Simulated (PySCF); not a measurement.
# [C2H4]+ (SMILES [CH2][CH2+]) at UMP2/6-311+G(d,p)

What is the electrostatic solvation energy at fixed shape (ddPCM, dimethylsulfoxide) of [C2H4]+ at UMP2/6-311+G**? The job is set up through a Python script.

Program for the calculation: PySCF 2.14.0.

5 further runs of the same task are left out: 5 set aside as unsound or not needed.

## Step 1: Starting point

The species is [C2H4]+ (6 atoms), meant as a doublet with charge +1. As SMILES, `[CH2][CH2+]`. The coordinates come from a GFN2-xTB relaxation. This is one conformer, not always the lowest.

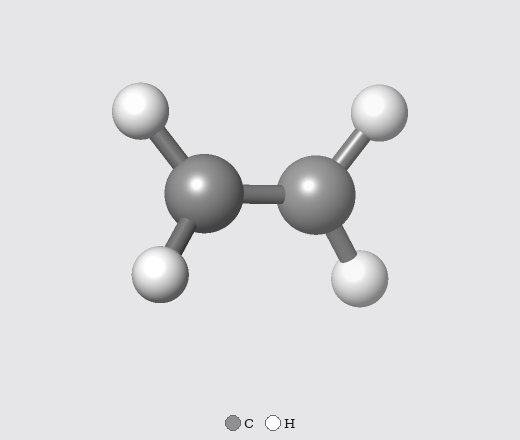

Viewed from a chosen angle; carbon grey, hydrogen white.

## Step 2: A single-point energy at UMP2/6-311+G(d,p)

The input, run.py:

```python
# [CH2][CH2+]
from pyscf import gto, mp

mol = gto.M(
    atom='''
C
C 1 1.306999
H 1 1.096959 2 125.08147
H 1 1.097602 3 109.94619 2 179.93478
H 2 1.097145 1 125.02774 3 -149.52175
H 2 1.097171 5 109.90547 1 -179.97635
''',
    charge=1,
    basis='6-311+g**',
    verbose=3,
    spin=1,
    symmetry=True,
    max_memory=1860,
)

mf = mol.UHF()
mf.kernel()
if not mf.converged:
    mf = mf.newton().run(mf.mo_coeff, mf.mo_occ)

pt = mp.MP2(mf, frozen=2).run()
energy = pt.e_tot
print('E(%s) = %.9f' % ('MP2', energy))
```

Command:

```bash
$ OMP_NUM_THREADS=1 python run.py
```

Log:

```text
converged SCF energy = -77.7184143601753  <S^2> = 0.76216532  2S+1 = 2.0121285
E(UMP2) = -77.9550903315021  E_corr = -0.236675971326849
E(SCS-UMP2) = -77.9599542244275  E_corr = -0.241539864252186
E(MP2) = -77.955090332
```

Run time: 1.5 s. Hardware: 1 thread of Arm Neoverse V1, shared host; peak memory 0.14 GiB.

## Step 3: The energy at UMP2/6-311+G(d,p) (ddPCM dimethylsulfoxide)

The input, job.py:

```python
from pyscf import gto, scf, mp, solvent

mol = gto.M(
    atom='''
C
C 1 1.306999
H 1 1.096959 2 125.08147
H 1 1.097602 3 109.94619 2 179.93478
H 2 1.097145 1 125.02774 3 -149.52175
H 2 1.097171 5 109.90547 1 -179.97635
''',
    max_memory=1860,
    verbose=3,
    symmetry=True,
    charge=1,
    basis='6-311+g**',
    spin=1,
)

mf = scf.UHF(mol)
mf = solvent.ddPCM(mf)
mf.with_solvent.eps = 46.826  # dimethylsulfoxide
mf.kernel()
if not mf.converged:
    mf = mf.newton().run(mf.mo_coeff, mf.mo_occ)

pt = mp.MP2(mf, frozen=2).run()
energy = pt.e_tot
print(f'total energy: {energy:.8f} hartree')
```

Command:

```bash
$ OMP_NUM_THREADS=1 python job.py
```

Log:

```text
<class 'pyscf.solvent.ddpcm.ddPCM'> does not have attributes  method

WARN: ddPCM is an experimental feature. It is still in testing.
Features and APIs may be changed in the future.

converged SCF energy = -77.812225727685  <S^2> = 0.76198479  2S+1 = 2.0119491
E(UMP2) = -78.0489367050324  E_corr = -0.236710977347355
E(SCS-UMP2) = -78.0538432841152  E_corr = -0.241617556430159
total energy: -78.04893671 hartree
```

It took 6 s on 1 thread of Arm Neoverse V1, shared host; peak memory 0.23 GiB.

## Step 4: What came out

Level: UMP2/6-311+G**, 2 core orbitals frozen.

| quantity | value |
| --- | --- |
| gas phase: total energy | -77.95509 Eh |
| gas phase: HOMO energy (Hartree–Fock orbitals) (highest over α and β) | -19.66 eV |
| gas phase: LUMO energy (Hartree–Fock orbitals) (lowest over α and β) | -7.43 eV |
| gas phase: correlation energy (2 core orbitals frozen) | -236.7 mEh |
| gas phase: ⟨S²⟩ of the reference determinant | 0.762 |
| ddPCM, dimethylsulfoxide: total energy | -78.04894 Eh |
| ddPCM, dimethylsulfoxide: HOMO energy (Hartree–Fock orbitals) (highest over α and β) | -14.34 eV |
| ddPCM, dimethylsulfoxide: LUMO energy (Hartree–Fock orbitals) (lowest over α and β) | -2.14 eV |
| ddPCM, dimethylsulfoxide: correlation energy (2 core orbitals frozen) | -236.7 mEh |
| ddPCM, dimethylsulfoxide: solvent term in the energy | -246.6 kJ/mol |
| ddPCM, dimethylsulfoxide: ⟨S²⟩ of the reference determinant | 0.762 |
| energy change from gas to solvent at fixed shape | -2.554 eV |

What this shows: The solvent model (ddPCM, dimethylsulfoxide) lowers the energy by 2.55 eV (−59 kcal/mol) at the same shape. It holds the electrostatic part alone, without cavity or dispersion terms. Mulliken charges (gas phase) of the mean-field density run from -0.02 on C1 to +0.26 on H3; in a basis this large or diffuse they mean little. Mulliken charges (ddPCM, dimethylsulfoxide) of the mean-field density run from -0.00 on C2 to +0.25 on H4; in a basis this large or diffuse they mean little.
